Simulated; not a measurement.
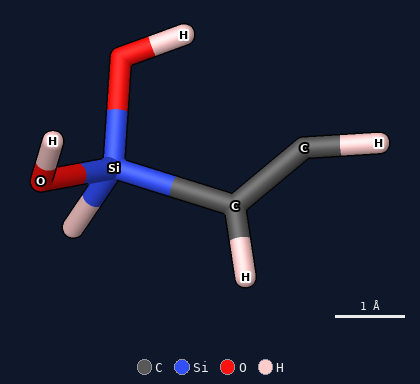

*The starting structure (stick view, seen at a tilt).*

Geometry relaxation of C2H5O2Si

C2H5O2Si, multiplicity 2, SMILES [CH]=C[SiH](O)O, computed with UKS PBE-D4/def2-SVP.

Input:
```yaml
crystal:
  periodic: [false, false, false]
  atoms:
    - { symbol: C, position_ang: [-1.640852, 0.604402, -0.671396] }
    - { symbol: C, position_ang: [-0.756829, -0.371739, -0.72028] }
    - { symbol: Si, position_ang: [0.619503, -0.471761, 0.583667] }
    - { symbol: O, position_ang: [0.416928, 0.845502, 1.598041] }
    - { symbol: O, position_ang: [2.135394, -0.486906, -0.124988] }
    - { symbol: H, position_ang: [-2.525906, 0.993051, -1.196089] }
    - { symbol: H, position_ang: [-0.790961, -1.142201, -1.527285] }
    - { symbol: H, position_ang: [0.570835, -1.762667, 1.329518] }
    - { symbol: H, position_ang: [-0.330761, 1.404547, 1.311244] }
    - { symbol: H, position_ang: [2.385748, 0.336571, -0.579533] }
magnetization:
  spin_polarized: true
  initial_magnetization: 1
basis:
  gaussian: { orbitals: def2-SVP }
hamiltonian:
  xc: pbe
  dispersion: d4
output:
  forces: true
relax:
  f_tol: 0.003
  max_steps: 120
```

Run as:
```bash
dft run input.yaml --threads 1 --pin off --max-ram 2560MiB --backend cpu --events-out ev --progress --plain --runs-dir out
```

Log:
```
The last accepted step is kept in [file] (removed where the run ends without a failure and the disk answers)
Engine: dft, aarch64-unknown-linux-gnu
Functional definition: PBE
  parameter kappa = 0.804
  parameter beta = 0.06672455060314922
  exchange = pbe_x(kappa = kappa, mu = beta*pi^2/3)
  correlation = pbe_c(beta = beta)
1088 factors; their error is unknown
mean field evaluation 1: about -14095.1556 eV, gradient 5.7e1 eV
mean field evaluation 2: about -14060.6101 eV, gradient 1.1e2 eV
mean field evaluation 4: about -14107.9642 eV, gradient 6.4e0 eV
mean field evaluation 8: about -14108.1939 eV, gradient 2.9e-1 eV
mean field evaluation 16: about -14108.1350 eV, gradient 1.6e-3 eV
mean field -14108.13497799 eV, -518.4643976039 hartree, gradient 1.9e-5 eV, S^2 0.757715; 0 other end points of the search recorded, 0 dependent functions left out
the calculation of the forces begins
reference -14108.13501191 eV, -518.4643988503 hartree; 24, 23 occupied and 75, 76 virtual orbitals, 1088 factors
relax step   1: F+E_penalty+E_count = -14108.33784645 eV  Δ(F+E_penalty+E_count) = +0.000e0 eV  max|allowed force component| = 2.737e-2 eV/Å  Δτ_max = 0.0000 Å  (34 SCF iters, accepted)
these checks for a lower state are left out or cut short: starts, cluster_reference, orbital_swaps, neighbouring_geometries, increment
1088 factors; their error is unknown
mean field -14108.13510037 eV, -518.4644021013 hartree, gradient 2.4e-5 eV, S^2 0.757715; 0 other end points of the search recorded, 0 dependent functions left out
the calculation of the forces begins
reference -14108.13513429 eV, -518.4644033477 hartree; 24, 23 occupied and 75, 76 virtual orbitals, 1088 factors
relax step   2: F+E_penalty+E_count = -14108.33794052 eV  Δ(F+E_penalty+E_count) = -9.407e-5 eV  max|allowed force component| = 9.918e-3 eV/Å  Δτ_max = 0.0053 Å  (28 SCF iters, accepted)
these checks for a lower state are left out or cut short: starts, cluster_reference, orbital_swaps, neighbouring_geometries, increment
1088 factors; their error is unknown
mean field evaluation 32: about -14108.1352 eV, gradient 1.5e-5 eV
mean field -14108.13515320 eV, -518.4644040427 hartree, gradient 1.5e-5 eV, S^2 0.757717; 0 other end points of the search recorded, 0 dependent functions left out
the calculation of the forces begins
reference -14108.13518712 eV, -518.4644052891 hartree; 24, 23 occupied and 75, 76 virtual orbitals, 1088 factors
relax step   3: F+E_penalty+E_count = -14108.33798724 eV  Δ(F+E_penalty+E_count) = -4.672e-5 eV  max|allowed force component| = 1.000e-2 eV/Å  Δτ_max = 0.0063 Å  (27 SCF iters, accepted)
these checks for a lower state are left out or cut short: starts, cluster_reference, orbital_swaps, neighbouring_geometries, increment
1088 factors; their error is unknown
mean field -14108.13512931 eV, -518.4644031647 hartree, gradient 1.4e-5 eV, S^2 0.757716; 0 other end points of the search recorded, 0 dependent functions left out
the calculation of the forces begins
reference -14108.13516321 eV, -518.4644044106 hartree; 24, 23 occupied and 75, 76 virtual orbitals, 1088 factors
relax step   4: F+E_penalty+E_count = -14108.33797537 eV  Δ(F+E_penalty+E_count) = +1.186e-5 eV  max|allowed force component| = 1.785e-2 eV/Å  Δτ_max = 0.0045 Å  (27 SCF iters, rejected (line search))
these checks for a lower state are left out or cut short: starts, cluster_reference, orbital_swaps, neighbouring_geometries, increment
1088 factors; their error is unknown
mean field -14108.13516261 eV, -518.4644043885 hartree, gradient 6.1e-6 eV, S^2 0.757720; 0 other end points of the search recorded, 0 dependent functions left out
the calculation of the forces begins
reference -14108.13519652 eV, -518.4644056346 hartree; 24, 23 occupied and 75, 76 virtual orbitals, 1088 factors
relax step   5: F+E_penalty+E_count = -14108.33800229 eV  Δ(F+E_penalty+E_count) = -1.506e-5 eV  max|allowed force component| = 5.277e-3 eV/Å  Δτ_max = 0.0022 Å  (28 SCF iters, accepted)
these checks for a lower state are left out or cut short: starts, cluster_reference, orbital_swaps, neighbouring_geometries, increment
1088 factors; their error is unknown
mean field -14108.13518131 eV, -518.4644050757 hartree, gradient 2.3e-5 eV, S^2 0.757728; 0 other end points of the search recorded, 0 dependent functions left out
the calculation of the forces begins
reference -14108.13521521 eV, -518.4644063214 hartree; 24, 23 occupied and 75, 76 virtual orbitals, 1088 factors
relax step   6: F+E_penalty+E_count = -14108.33802016 eV  Δ(F+E_penalty+E_count) = -1.787e-5 eV  max|allowed force component| = 2.633e-3 eV/Å  Δτ_max = 0.0070 Å  (28 SCF iters, accepted)
1088 factors; their error is unknown
mean field evaluation 64: about -14108.1351 eV, gradient 1.3e-1 eV
```

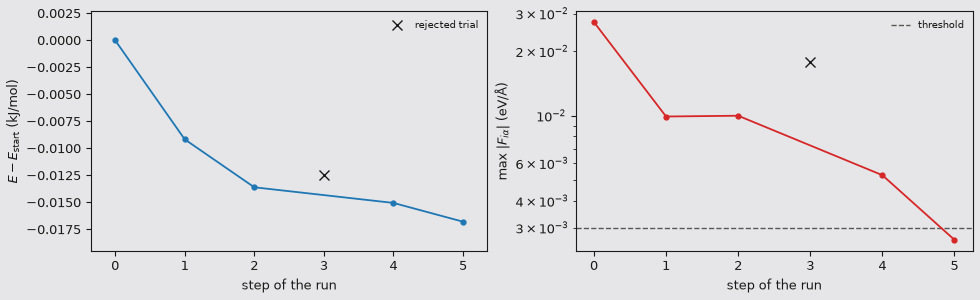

*Progress of the relaxation, step by step (the first geometry is step 0 here and step 1 in the log).*

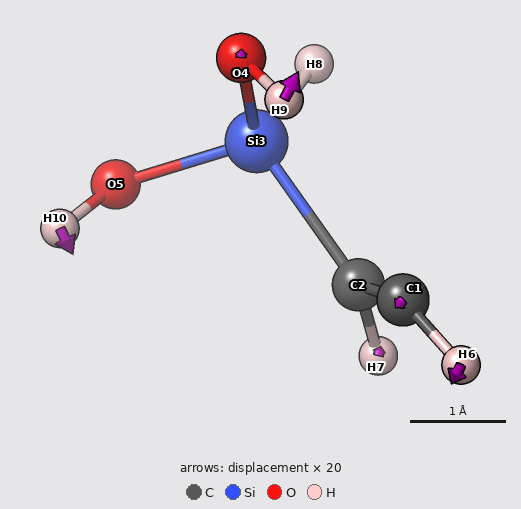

*The starting structure with the displacements as pink arrows, magnified 20 times (ball-and-stick view, seen at a tilt). The two geometries are laid on each other by the best rigid fit.*

The energy falls by 0.02 kJ/mol in 5 geometry steps. The largest force component goes from 0.027 to 0.0026 eV/Å. The line search rejected the trial step at point 3 (counted from 0) and went back. The atom that moves furthest after the best rigid fit is H9 (0.017 Å). By element the largest moves are H 0.017 Å, C 0.007 Å, O 0.005 Å, Si 0.003 Å. (Atoms are counted from 1 in the order of the input.)

```
mean field -14108.13518131 eV, -518.4644050757 hartree, gradient 2.3e-5 eV, S^2 0.757728; 1 other end points of the search recorded, 0 dependent functions left out
the calculation of the forces begins
reference -14108.13521521 eV, -518.4644063214 hartree; 24, 23 occupied and 75, 76 virtual orbitals, 1088 factors
Total energy: -14108.33805406 eV, -518.4718605116 hartree
Atom 0 at    -1.638330     0.608056    -0.676158 Å, force    -0.001053    -0.000879    -0.000024 eV/Å
Atom 1 at    -0.755231    -0.369120    -0.719108 Å, force     0.000628    -0.000453    -0.000056 eV/Å
Atom 2 at     0.620044    -0.469626     0.584942 Å, force     0.001490     0.000218    -0.002633 eV/Å
Atom 3 at     0.417770     0.844777     1.602972 Å, force     0.000560    -0.000799     0.000603 eV/Å
Atom 4 at     2.135347    -0.486356    -0.126002 Å, force    -0.001308    -0.001002     0.001832 eV/Å
Atom 5 at    -2.521314     0.992075    -1.207570 Å, force     0.000808     0.000642    -0.000107 eV/Å
Atom 6 at    -0.791149    -1.143628    -1.521851 Å, force    -0.000242     0.000242     0.000802 eV/Å
Atom 7 at     0.574089    -1.761807     1.331209 Å, force    -0.000358    -0.000650     0.000543 eV/Å
Atom 8 at    -0.335822     1.401508     1.327355 Å, force    -0.000586     0.001175    -0.000008 eV/Å
Atom 9 at     2.377695     0.332920    -0.592890 Å, force     0.000060     0.001506    -0.000953 eV/Å
Dipole moment:    -0.305846     0.252191    -0.424490 e Å
```

Trajectory as extended XYZ (Å, eV, eV/Å), 6 frames, from step=1 to step=6:
```
10
Properties=species:S:1:pos:R:3:forces:R:3 step=1 energy=-14108.33785
C    -1.6409    0.6044   -0.6714    0.0002  -0.0012   0.0039
C    -0.7568   -0.3717   -0.7203    0.0023   0.0063  -0.0083
Si    0.6195   -0.4718    0.5837   -0.0072   0.0274  -0.0214
O     0.4169    0.8455    1.5980    0.0009  -0.0077   0.0035
O     2.1354   -0.4869   -0.1250    0.0107  -0.0238   0.0011
H    -2.5259    0.9931   -1.1961    0.0059  -0.0064  -0.0024
H    -0.7910   -1.1422   -1.5273   -0.0020   0.0036   0.0086
H     0.5708   -1.7627    1.3295    0.0032  -0.0165   0.0140
H    -0.3308    1.4045    1.3112   -0.0101   0.0083   0.0063
H     2.3857    0.3366   -0.5795   -0.0039   0.0100  -0.0052
10
Properties=species:S:1:pos:R:3:forces:R:3 step=2 energy=-14108.33794
C    -1.6405    0.6055   -0.6731    0.0011   0.0050   0.0026
C    -0.7558   -0.3699   -0.7215   -0.0017  -0.0040   0.0046
Si    0.6197   -0.4705    0.5830   -0.0010   0.0096  -0.0067
O     0.4174    0.8454    1.5993   -0.0053  -0.0016  -0.0054
O     2.1357   -0.4875   -0.1257    0.0094  -0.0099   0.0006
H    -2.5258    0.9922   -1.1985    0.0015  -0.0036  -0.0034
H    -0.7925   -1.1435   -1.5251    0.0017   0.0031   0.0010
H     0.5718   -1.7619    1.3298   -0.0009  -0.0059   0.0030
H    -0.3327    1.4035    1.3161   -0.0009   0.0031   0.0070
H     2.3859    0.3355   -0.5815   -0.0039   0.0042  -0.0034
10
Properties=species:S:1:pos:R:3:forces:R:3 step=3 energy=-14108.33799
C    -1.6399    0.6064   -0.6743   -0.0004   0.0057   0.0025
C    -0.7560   -0.3698   -0.7202    0.0044  -0.0008   0.0025
Si    0.6200   -0.4696    0.5833   -0.0022  -0.0069   0.0078
O     0.4178    0.8457    1.6007   -0.0066   0.0013  -0.0100
O     2.1354   -0.4878   -0.1269    0.0047   0.0024   0.0006
H    -2.5237    0.9924   -1.2026   -0.0023  -0.0013  -0.0028
H    -0.7917   -1.1434   -1.5237   -0.0002  -0.0014  -0.0015
H     0.5729   -1.7615    1.3309   -0.0001   0.0042  -0.0041
H    -0.3352    1.4021    1.3217    0.0062  -0.0018   0.0057
H     2.3836    0.3342   -0.5860   -0.0036  -0.0013  -0.0007
10
Properties=species:S:1:pos:R:3:forces:R:3 step=4 energy=-14108.33798 accepted=F
C    -1.6378    0.6080   -0.6761   -0.0098  -0.0003   0.0110
C    -0.7553   -0.3695   -0.7203    0.0085  -0.0031  -0.0001
Si    0.6198   -0.4699    0.5845    0.0027  -0.0045  -0.0037
O     0.4169    0.8446    1.6023   -0.0068   0.0026  -0.0054
O     2.1351   -0.4867   -0.1262   -0.0012  -0.0179   0.0112
H    -2.5235    0.9919   -1.2028    0.0028   0.0033  -0.0073
H    -0.7914   -1.1433   -1.5238   -0.0002  -0.0005   0.0034
H     0.5737   -1.7618    1.3320   -0.0011   0.0037  -0.0048
H    -0.3349    1.4020    1.3224    0.0034   0.0008   0.0050
H     2.3805    0.3334   -0.5892    0.0017   0.0158  -0.0094
10
Properties=species:S:1:pos:R:3:forces:R:3 step=5 energy=-14108.33800
C    -1.6394    0.6069   -0.6746   -0.0003   0.0031   0.0016
C    -0.7557   -0.3695   -0.7200    0.0022  -0.0017   0.0016
Si    0.6200   -0.4697    0.5838   -0.0010  -0.0015   0.0022
O     0.4176    0.8454    1.6011   -0.0026  -0.0004  -0.0053
O     2.1355   -0.4874   -0.1265    0.0023  -0.0011   0.0024
H    -2.5232    0.9923   -1.2035   -0.0009  -0.0008  -0.0020
H    -0.7916   -1.1434   -1.5232   -0.0002  -0.0002  -0.0007
H     0.5731   -1.7616    1.3309    0.0000   0.0016  -0.0017
H    -0.3354    1.4020    1.3227    0.0028  -0.0001   0.0036
H     2.3822    0.3338   -0.5877   -0.0023   0.0012  -0.0017
10
Properties=species:S:1:pos:R:3:forces:R:3 step=6 energy=-14108.33802
C    -1.6383    0.6081   -0.6762   -0.0011  -0.0009   0.0000
C    -0.7552   -0.3691   -0.7191    0.0006  -0.0005  -0.0001
Si    0.6200   -0.4696    0.5849    0.0015   0.0002  -0.0026
O     0.4178    0.8448    1.6030    0.0006  -0.0008   0.0006
O     2.1353   -0.4864   -0.1260   -0.0013  -0.0010   0.0018
H    -2.5213    0.9921   -1.2076    0.0008   0.0006  -0.0001
H    -0.7911   -1.1436   -1.5219   -0.0002   0.0002   0.0008
H     0.5741   -1.7618    1.3312   -0.0004  -0.0006   0.0005
H    -0.3358    1.4015    1.3274   -0.0006   0.0012   0.0000
H     2.3777    0.3329   -0.5929    0.0001   0.0015  -0.0010
```

Key numbers:

```tsv
quantity	value
outcome	converged
total energy	−14108.3381 eV
mean-field energy	−14108.1352 eV
⟨S²⟩	0.758
largest force (length of the vector) at the end	0.003 eV/Å
hardware	1 thread of Arm Neoverse V2, 24 GiB of memory available, shared host
wall time	34 s
peak memory	0.16 GiB
```
